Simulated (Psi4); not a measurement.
AlSiH4SOF: interaction calculation (part 1 of 2)

The run: interaction calculation of AlSiH4SOF. Method and program: PBE/3-21G, RKS, dispersion D4 (Psi4 1.11).

The geometry comes from this level: GFN2-xTB.

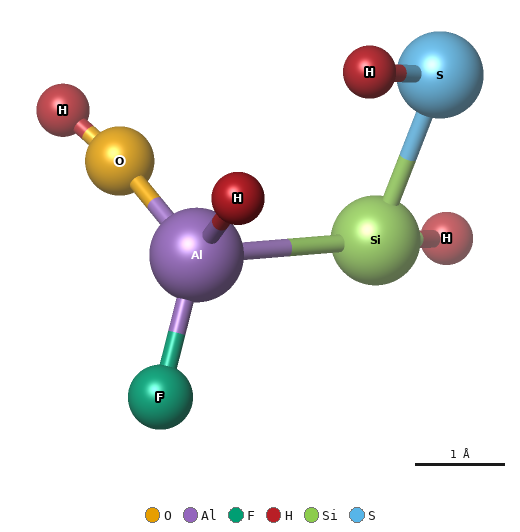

*The input geometry (ball-and-stick view, seen at a tilt). Sticks mark near contacts.*

## The input (input.dat)
```
memory 1.6 GB

molecule {
  0 1
  O     -0.296220     1.713990    -0.169550
  Al    -0.231070     0.577970     1.038360
  F     -1.362130     0.528980     2.252850
  H     -0.287630     2.491720    -0.706320
  H      1.217750     0.291210     1.486870
  --
  0 1
  Si    -0.705420    -1.306420    -0.501370
  S      1.225420    -1.500180    -1.368190
  H     -1.389720    -2.060520    -1.575020
  H      1.829020    -0.736750    -0.457630
  units angstrom
  symmetry c1
  no_reorient
  no_com
}

set {
  basis 3-21G
  reference rks
}

E, wfn = energy('pbe-d4', bsse_type='cp', return_wfn=True)
```

Machine: 1 thread of AMD EPYC (Zen 3), 128 GiB of memory available, shared host.

Run as:
```bash
psi4 -n 1 input.dat output.dat
```

## Log
```
Psi4 1.11 release

  //>>>>>>>>>>>>>>>>>>>>>>>>>>>>>>>>>>>//
  //   ManyBody Setup: N-Body Levels 2 //
  //<<<<<<<<<<<<<<<<<<<<<<<<<<<<<<<<<<<//

    Model chemistry "(auto)" (§A):          3
        Number of 1-body computations:      2 (nocp: 0, cp: 2, vmfc_compute: 0)
        Number of 2-body computations:      1 (nocp: 0, cp: 1, vmfc_compute: 0)

    -----------------------------------------------------------------------
                               Psi4 1.11 release

    h
    h
    h

    -----------------------------------------------------------------------

    Memory:     1.5 GiB
    Threads:    1
                ecpint, einsums, f̶o̶r̶t̶e̶, gauxc, gcp, g̶d̶m̶a̶, geometric, g̶p̶u̶_̶d̶f̶c̶c̶,
                i̶n̶t̶e̶g̶r̶a̶t̶o̶r̶x̶x̶, i̶p̶i̶, libefp, m̶d̶i̶, m̶p̶2̶d̶, m̶r̶c̶c̶, ooo,
                o̶p̶e̶n̶f̶e̶r̶m̶i̶o̶n̶p̶s̶i̶4̶, pcmsolver, p̶s̶i̶4̶f̶o̶c̶k̶c̶i̶, p̶s̶i̶x̶a̶s̶,
                p̶y̶e̶i̶n̶s̶u̶m̶s̶, r̶e̶s̶p̶, s̶i̶m̶i̶n̶t̶, s̶n̶s̶m̶p̶2̶,
                v̶2̶r̶d̶m̶_̶c̶a̶s̶s̶c̶f̶

   => Loading Basis Set <=

    Name: 3-21G
    Role: ORBITAL
    Keyword: BASIS

   => PBE-D4(BJ,EEQ)ATM: Empirical Dispersion <=

        a1 =       0.385750
        a2 =       4.806885
       alp =      16.000000
        s6 =       1.000000
        s8 =       0.959481
        s9 =       1.000000
        ga =       3.000000
        gc =       2.000000
        wf =       6.000000

         ---------------------------------------------------------
                                   SCF
                              RKS Reference
                        1 Threads,   1525 MiB Core
         ---------------------------------------------------------

  ==> Geometry <==

    Molecular point group: c1
    Full point group: C1

    Geometry (in Bohr), charge = 0, multiplicity = 1:

       Center              X                  Y                   Z               Mass
    ------------   -----------------  -----------------  -----------------  -----------------
      Gh(O)          -0.559774672883     3.238971681774    -0.320403064571    15.994914619570
      Gh(AL)         -0.436659015810     1.092205008731     1.962216019630    26.981538530000
      Gh(F)          -2.574052647270     0.999627325845     4.257269501738    18.998403162730
      Gh(H)          -0.543541925465     4.708668381326    -1.334751356933     1.007825032230
      Gh(H)           2.301213989276     0.550307144995     2.809777084159     1.007825032230
         SI          -1.333050603421    -2.468776004821    -0.947451987521    27.976926534650
         S            2.315708188658    -2.834929338889    -2.585504387590    31.972071174400
         H           -2.626190191071    -3.893818476028    -2.976356442119     1.007825032230
         H            3.456346877985    -1.392255722931    -0.864795366793     1.007825032230

  Running in c1 symmetry.

  Rotational constants: A =      0.12918  B =      0.04196  C =      0.03644 [cm^-1]
  Rotational constants: A =   3872.73939  B =   1257.99071  C =   1092.49277 [MHz]
  Nuclear repulsion =   73.284685223212350

  Charge       = 0
  Multiplicity = 1
  Electrons    = 32
  Nalpha       = 16
  Nbeta        = 16

  ==> Algorithm <==

  SCF Algorithm Type is DF.
  DIIS enabled.
  MOM disabled.
  Fractional occupation disabled.
  Guess Type is SAD.
  Energy threshold   = 1.00e-06
  Density threshold  = 1.00e-06
  Integral threshold = 1.00e-12

  ==> Primary Basis <==

  Basis Set: 3-21G
    Blend: 3-21G
    Number of shells: 39
    Number of basis functions: 65
    Number of Cartesian functions: 65
    Spherical Harmonics?: false
    Max angular momentum: 1

  ==> DFT Potential <==

   => LibXC <=

    Version 7.1.2

   => Composite Functional: PBE-D4BJEEQATM <=

    PBE GGA Exchange-Correlation Functional

    Deriv               =              1
    GGA                 =           TRUE
    Meta                =          FALSE

    Exchange Hybrid     =          FALSE
    MP2 Hybrid          =          FALSE

   => Exchange Functionals <=

    1.0000     XC_GGA_X_PBE

   => Correlation Functionals <=

    1.0000     XC_GGA_C_PBE

   => LibXC Density Thresholds  <==

    XC_GGA_C_PBE:  1.00E-12
    XC_GGA_X_PBE:  1.00E-15

   => Molecular Quadrature <=

    Radial Scheme          =       TREUTLER
    Pruning Scheme         =           NONE
    Nuclear Scheme         =       TREUTLER

    Blocking Scheme        =         OCTREE
    BS radius alpha        =              1
    Pruning alpha          =              1
    Radial Points          =             75
    Spherical Points       =            302
    Total Points           =         194030
    Total Blocks           =           1509
    Max Points             =            256
    Max Functions          =             57
    Weights Tolerance      =       1.00E-15

   => Loading Basis Set <=

    Name: (3-21G AUX)
    Role: JKFIT
    Keyword: DF_BASIS_SCF

  ==> Integral Setup <==

  DFHelper Memory: AOs need 0.026 GiB; user supplied 0.883 GiB.
  SCF_SUBTYPE=INCORE selected. In-core MEM_DF algorithm will be used.
  Using in-core AOs.

  ==> MemDFJK: Density-Fitted J/K Matrices <==

    J tasked:                   Yes
    K tasked:                    No
    wK tasked:                   No
    Memory [MiB]:               904
    Algorithm:                 Core
    Schwarz Cutoff:           1E-12
    Mask sparsity (%):      10.8876
    Fitting Condition:        1E-10

   => Auxiliary Basis Set <=

  Basis Set: (3-21G AUX)
    Blend: DEF2-UNIVERSAL-JKFIT
    Number of shells: 188
    Number of basis functions: 731
    Number of Cartesian functions: 731
    Spherical Harmonics?: false
    Max angular momentum: 4

  Cached 100.0% of DFT collocation blocks in 0.234 [GiB].

  Minimum eigenvalue in the overlap matrix is 1.5241909411E-02.
  Reciprocal condition number of the overlap matrix is 3.6758934453E-03.
    Using symmetric orthogonalization.

  ==> Pre-Iterations <==

  SCF Guess: Superposition of Atomic Densities via on-the-fly atomic UHF (no occupation information).

   -------------------------
    Irrep   Nso     Nmo
   -------------------------
     A         65      65
   -------------------------
    Total      65      65
   -------------------------

  ==> Iterations <==

                           Total Energy        Delta E     RMS |[F,P]|

   @DF-RKS iter SAD:  -684.81477999673689   -6.84815e+02   0.00000e+00
   @DF-RKS iter   1:  -684.95170864719671   -1.36929e-01   4.42880e-03 DIIS/ADIIS
   @DF-RKS iter   2:  -684.86733320642406    8.43754e-02   6.77190e-03 DIIS/ADIIS
   @DF-RKS iter   3:  -684.99056423841625   -1.23231e-01   1.97175e-03 DIIS/ADIIS
   @DF-RKS iter   4:  -685.00745563886903   -1.68914e-02   2.98693e-04 DIIS/ADIIS
   @DF-RKS iter   5:  -685.00782019254655   -3.64554e-04   5.67163e-05 DIIS
   @DF-RKS iter   6:  -685.00783099460489   -1.08021e-05   1.43306e-05 DIIS
   @DF-RKS iter   7:  -685.00783187728678   -8.82682e-07   3.35123e-06 DIIS
   @DF-RKS iter   8:  -685.00783192636004   -4.90733e-08   4.44143e-07 DIIS
  Energy and wave function converged.

  ==> Post-Iterations <==

   Electrons on quadrature grid:
      Ntotal   =   31.9999954719 ; deviation = -4.528e-06

    Orbital Energies [Eh]
    ---------------------

    Doubly Occupied:

       1A    -87.453184     2A    -64.970474     3A     -7.645768
       4A     -5.675587     5A     -5.670153     6A     -5.667512
       7A     -5.045642     8A     -3.461440     9A     -3.458051
      10A     -3.451831    11A     -0.716372    12A     -0.480669
      13A     -0.370185    14A     -0.317071    15A     -0.277075
      16A     -0.208783

    Virtual:

      17A     -0.128878    18A     -0.021781    19A     -0.001380
      20A      0.048571    21A      0.082772    22A      0.112886
      23A      0.118231    24A      0.155303    25A      0.263395
      26A      0.297048    27A      0.313539    28A      0.328825
      29A      0.397875    30A      0.418563    31A      0.450945
      32A      0.474129    33A      0.492669    34A      0.512464
      35A      0.565595    36A      0.600372    37A      0.626117
      38A      0.653013    39A      0.833673    40A      0.867366
      41A      0.933969    42A      0.953096    43A      1.027145
      44A      1.080014    45A      1.222223    46A      1.241811
      47A      1.391404    48A      1.502311    49A      2.398638
      50A      2.675975    51A      3.437080    52A      4.293385
      53A      5.321148    54A      6.446270    55A      6.472525
      56A      6.880854    57A      8.512533    58A      8.536149
      59A      8.711280    60A     10.753476    61A     10.790680
      62A     10.854108    63A     33.830692    64A     43.608764
      65A     87.655219

    Final Occupation by Irrep:
              A
    DOCC [    16 ]
    NA   [    16 ]
    NB   [    16 ]

  @DF-RKS Final Energy:  -685.00783192636004

   => Energetics <=

    Nuclear Repulsion Energy =             73.2846852232123496
    One-Electron Energy =               -1093.6580965745786216
    Two-Electron Energy =                 382.2274523064606910
    DFT Exchange-Correlation Energy =     -46.8591553059987973
    Empirical Dispersion Energy =          -0.0027175754556704
    VV10 Nonlocal Energy =                  0.0000000000000000
    Total Energy =                       -685.0078319263600406

Computation Completed

Properties will be evaluated at   0.000000,   0.000000,   0.000000 [a0]

Properties computed using the SCF density matrix

 Multipole Moments:

 ------------------------------------------------------------------------------------
     Multipole            Electronic (a.u.)      Nuclear  (a.u.)        Total (a.u.)
 ------------------------------------------------------------------------------------

 L = 1.  Multiply by 2.5417464519 to convert [e a0] to [Debye]
 Dipole X            :        -19.1564083           19.2187793            0.0623709
 Dipole Y            :         85.3220498          -85.2078077            0.1142421
 Dipole Z            :         58.6349935          -58.4735498            0.1614437
 Magnitude           :                                                    0.2073776

 ------------------------------------------------------------------------------------

	total time  =          4 seconds =       0.07 minutes

    Psi4 run time: 0:00:04.58

    -----------------------------------------------------------------------
                               Psi4 1.11 release

    h
    h
    h
```

The Psi4 run behind this (9 atoms in its input) needed 17 s of wall time on one thread of AMD EPYC 7R43 (Zen 3). The machine was shared with other jobs, which can slow a run.
